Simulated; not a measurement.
# Nudged elastic band of CH$_{5}$BClF$_{2}$N (part 2 of 2)

Continued. System: CH$_{5}$BClF$_{2}$N. Method: RKS PBE-D4/def2-SVP. It belongs to a series of runs on one base structure; here: band between the two ends.

Geometry of the input (Å):
```
B  0.0754  -0.2043  0.0576
F  -0.5296  0.7879  0.8020
Cl 1.7456  0.2681  -0.5772
F  -0.7431  -0.7501  -0.9096
N  0.2624  -1.4628  1.1681
H  -0.3873  -2.1850  0.8200
C  1.5978  -2.0396  1.4371
H  2.0145  -2.4321  0.4917
H  2.2693  -1.2341  1.7849
H  1.5370  -2.8466  2.1942
H  -0.1576  -1.0882  2.0330
```

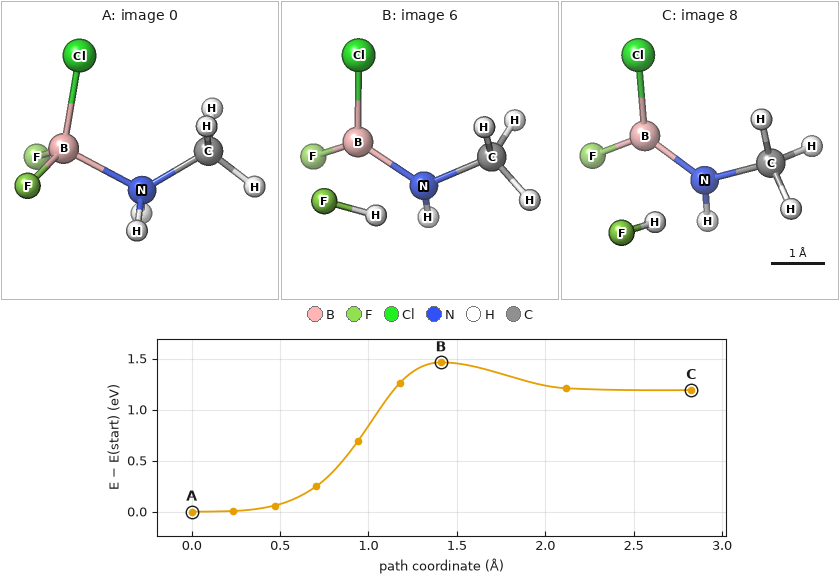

*Images of the last band (counted from 0; ball-and-stick, seen on its broad side) above the energy along the path; the line is a cubic interpolation that uses the forces.*

The highest image is number 6, 1.462 eV above the start and 0.272 eV above the end (the climbing image); the end lies 1.191 eV above the start. The path is 2.83 Å long. The band converged in 22 iterations.

```
Total energy: -21219.94258126 eV, -779.8185064676 hartree
Atom 0 at     0.197711    -0.490928    -0.064215 Å, force    -0.001466     0.001252     0.001099 eV/Å
Atom 1 at    -0.567336     0.528255     1.313130 Å, force    -0.000357     0.000807    -0.000801 eV/Å
Atom 2 at     1.659768     0.393753    -0.581211 Å, force     0.000940     0.000007    -0.000446 eV/Å
Atom 3 at    -0.827565    -0.607898    -0.923837 Å, force     0.000004    -0.000486    -0.000171 eV/Å
Atom 4 at     0.325778    -1.578310     0.969268 Å, force    -0.001336    -0.000437     0.001097 eV/Å
Atom 5 at    -0.342481    -2.337667     0.787701 Å, force     0.000256     0.000164    -0.001100 eV/Å
Atom 6 at     1.623182    -2.069545     1.441697 Å, force     0.001488    -0.001041     0.000547 eV/Å
Atom 7 at     2.153595    -2.670463     0.672459 Å, force    -0.000003    -0.000148     0.000070 eV/Å
Atom 8 at     2.269765    -1.209794     1.697521 Å, force     0.000151     0.000264    -0.000174 eV/Å
Atom 9 at     1.493877    -2.691070     2.349712 Å, force    -0.000225     0.000447    -0.000410 eV/Å
Atom 10 at    -0.301894    -0.453133     1.639474 Å, force     0.000548    -0.000828     0.000289 eV/Å
Dipole moment:     0.145504    -0.695420     0.392990 e Å
this run last wrote the band of iteration 22 to [file]
```

### The last band as extended XYZ (Å, eV, eV/Å)
```
11
Properties=species:S:1:pos:R:3:forces:R:3 image=0 energy=-21221.40472
B     0.0754   -0.2043    0.0576   -0.0147  -0.0075   0.0105
F    -0.5296    0.7879    0.8020    0.0081   0.0060  -0.0095
Cl    1.7456    0.2681   -0.5772    0.0011   0.0152  -0.0063
F    -0.7431   -0.7501   -0.9096    0.0020   0.0033  -0.0136
N     0.2624   -1.4628    1.1681    0.0156  -0.0030   0.0094
H    -0.3873   -2.1850    0.8200    0.0018  -0.0077   0.0086
C     1.5978   -2.0396    1.4371    0.0118  -0.0046  -0.0122
H     2.0145   -2.4321    0.4917   -0.0131   0.0079   0.0267
H     2.2693   -1.2341    1.7849   -0.0147  -0.0220  -0.0010
H     1.5370   -2.8466    2.1942    0.0010   0.0141  -0.0155
H    -0.1576   -1.0882    2.0330    0.0011  -0.0017   0.0031
11
Properties=species:S:1:pos:R:3:forces:R:3 image=1 energy=-21221.39786
B     0.0811   -0.1917    0.0588    0.0012   0.0015   0.0036
F    -0.4964    0.7793    0.8542   -0.0005   0.0223  -0.0257
Cl    1.7470    0.2853   -0.5813    0.0093  -0.0206   0.0009
F    -0.7620   -0.6837   -0.9146    0.0095  -0.0189   0.0043
N     0.2628   -1.4873    1.1287   -0.0064   0.0086   0.0153
H    -0.3599   -2.2199    0.7543   -0.0004   0.0106  -0.0029
C     1.5959   -2.0398    1.4540   -0.0009   0.0042  -0.0019
H     2.0165   -2.5305    0.5585   -0.0077   0.0292  -0.0187
H     2.2684   -1.2069    1.7251   -0.0031   0.0024   0.0105
H     1.5277   -2.7677    2.2862    0.0071  -0.0141  -0.0171
H    -0.1966   -1.1238    1.9779   -0.0081  -0.0252   0.0317
11
Properties=species:S:1:pos:R:3:forces:R:3 image=2 energy=-21221.34410
B     0.0861   -0.1958    0.0422   -0.0198   0.0633   0.0175
F    -0.5037    0.7087    0.9207   -0.0099   0.1599  -0.1645
Cl    1.7349    0.3555   -0.5645    0.0418  -0.0566  -0.0074
F    -0.7660   -0.6279   -0.9468    0.0411  -0.0543   0.0028
N     0.2789   -1.5117    1.0738   -0.0243   0.0342   0.0571
H    -0.3547   -2.2557    0.7430    0.0158   0.0414  -0.0498
C     1.5953   -2.0542    1.4699   -0.0015   0.0178  -0.0027
H     2.0476   -2.6112    0.6293   -0.0525   0.0551  -0.0510
H     2.2648   -1.2114    1.7162    0.0033   0.0144  -0.0063
H     1.4891   -2.7260    2.3443    0.0305  -0.0136  -0.0193
H    -0.1878   -1.0572    1.8737   -0.0244  -0.2615   0.2236
11
Properties=species:S:1:pos:R:3:forces:R:3 image=3 energy=-21221.15495
B     0.0899   -0.2397    0.0257   -0.1641   0.3609   0.0759
F    -0.5265    0.6089    0.9908    0.0364   0.3386  -0.5474
Cl    1.7062    0.3997   -0.5520    0.0671  -0.0477  -0.0313
F    -0.7758   -0.6224   -0.9647    0.0442  -0.0584  -0.0250
N     0.2926   -1.5346    1.0409   -0.0056   0.0342   0.0610
H    -0.3458   -2.2934    0.7586   -0.0171   0.0843  -0.0289
C     1.6026   -2.0496    1.4822   -0.0051   0.0266   0.0373
H     2.0977   -2.6196    0.6721   -0.1310   0.0844  -0.0534
H     2.2533   -1.1952    1.7366    0.0044   0.0331  -0.0019
H     1.4787   -2.7065    2.3646    0.0336  -0.0101   0.0176
H    -0.1886   -0.9344    1.7470    0.1373  -0.8459   0.4961
11
Properties=species:S:1:pos:R:3:forces:R:3 image=4 energy=-21220.71245
B     0.1246   -0.3087    0.0066   -0.4835   0.9119   0.3645
F    -0.5391    0.5437    1.0813    0.2466   0.3096  -1.1320
Cl    1.7005    0.4099   -0.5401    0.0654  -0.0349  -0.0252
F    -0.7716   -0.6164   -0.9716    0.0350  -0.0684  -0.0323
N     0.2931   -1.5420    1.0269   -0.1033   0.1478   0.2720
H    -0.3394   -2.3112    0.7569   -0.0632   0.1810   0.0612
C     1.6012   -2.0522    1.4830   -0.0449   0.0761   0.1146
H     2.1263   -2.6319    0.6941   -0.2387   0.1361  -0.0507
H     2.2456   -1.1970    1.7486    0.0140   0.0493   0.0134
H     1.4645   -2.7013    2.3682    0.0282  -0.0149   0.0509
H    -0.2213   -0.7797    1.6480    0.5446  -1.6938   0.3635
11
Properties=species:S:1:pos:R:3:forces:R:3 image=5 energy=-21220.14733
B     0.1590   -0.4032   -0.0283   -0.3812   0.7354   0.3577
F    -0.5477    0.5251    1.1887    0.2510  -0.0021  -0.8119
Cl    1.6776    0.3907   -0.5753    0.0334  -0.0152  -0.0144
F    -0.8040   -0.6251   -0.9496    0.0136  -0.0516  -0.0315
N     0.3041   -1.5521    1.0124   -0.1716   0.2152   0.3720
H    -0.3405   -2.3239    0.7835   -0.0215   0.1405   0.0474
C     1.6120   -2.0560    1.4670   -0.0475   0.0674   0.0819
H     2.1389   -2.6540    0.6916   -0.1749   0.0955  -0.0383
H     2.2600   -1.1983    1.7198    0.0127   0.0273   0.0118
H     1.4811   -2.6847    2.3685    0.0178  -0.0086   0.0289
H    -0.2561   -0.6052    1.6233    0.4682  -1.2038  -0.0035
11
Properties=species:S:1:pos:R:3:forces:R:3 image=6 energy=-21219.94255
B     0.1977   -0.4909   -0.0642   -0.0015   0.0013   0.0011
F    -0.5673    0.5283    1.3131   -0.0004   0.0008  -0.0008
Cl    1.6598    0.3938   -0.5812    0.0009   0.0000  -0.0004
F    -0.8276   -0.6079   -0.9238    0.0000  -0.0005  -0.0002
N     0.3258   -1.5783    0.9693   -0.0013  -0.0004   0.0011
H    -0.3425   -2.3377    0.7877    0.0003   0.0002  -0.0011
C     1.6232   -2.0695    1.4417    0.0015  -0.0010   0.0005
H     2.1536   -2.6705    0.6725    0.0000  -0.0001   0.0001
H     2.2698   -1.2098    1.6975    0.0002   0.0003  -0.0002
H     1.4939   -2.6911    2.3497   -0.0002   0.0004  -0.0004
H    -0.3019   -0.4531    1.6395    0.0005  -0.0008   0.0003
11
Properties=species:S:1:pos:R:3:forces:R:3 image=7 energy=-21220.19593
B     0.3024   -0.6540   -0.2687    0.0132  -0.0333  -0.0404
F    -0.6855    0.5765    1.8436   -0.0201   0.0066   0.0843
Cl    1.6790    0.3814   -0.6593   -0.0010  -0.0049  -0.0129
F    -0.8248   -0.5574   -0.9770    0.0093   0.0057  -0.0080
N     0.3915   -1.6393    0.7617    0.0161  -0.0136  -0.0251
H    -0.3614   -2.3355    0.7584   -0.0066   0.0016  -0.0065
C     1.6296   -2.0803    1.4004    0.0088   0.0035  -0.0095
H     2.2177   -2.7602    0.7472    0.0129  -0.0163   0.0183
H     2.2619   -1.2022    1.6297   -0.0010   0.0036  -0.0099
H     1.4146   -2.6093    2.3494   -0.0188   0.0201   0.0031
H    -0.3407   -0.3066    1.7162   -0.0130   0.0270   0.0067
11
Properties=species:S:1:pos:R:3:forces:R:3 image=8 energy=-21220.21412
B     0.3342   -0.6313   -0.3407   -0.0141  -0.0016  -0.0039
F    -0.6352    0.3980    2.1273    0.0133  -0.0250  -0.0106
Cl    1.6817    0.4677   -0.6475    0.0038   0.0013   0.0010
F    -0.7836   -0.5179   -1.0636    0.0090  -0.0033   0.0045
N     0.4087   -1.6456    0.6547    0.0023  -0.0026   0.0069
H    -0.3487   -2.3369    0.6356   -0.0018   0.0055   0.0007
C     1.5963   -2.0519    1.3998    0.0127   0.0005  -0.0046
H     2.0678   -2.9584    0.9636   -0.0005   0.0097   0.0050
H     2.3374   -1.2318    1.3704   -0.0090  -0.0109   0.0022
H     1.3514   -2.2616    2.4611    0.0021  -0.0020  -0.0082
H    -0.3255   -0.4170    1.7411   -0.0177   0.0282   0.0071
```

### Results in brief

| quantity | value |
| --- | --- |
| outcome | converged |
| highest image above the start | 1.462 eV |
| highest image above the end | 0.272 eV |
| wall time | 3.1 min (CPU time 11 min) |
| peak memory | 0.16 GiB |

### Notes

Whether the highest image is a saddle point, and of what order, was not checked.

Hardware: 4 threads of Arm Neoverse V1. The host was shared with other jobs. The program was a development build.
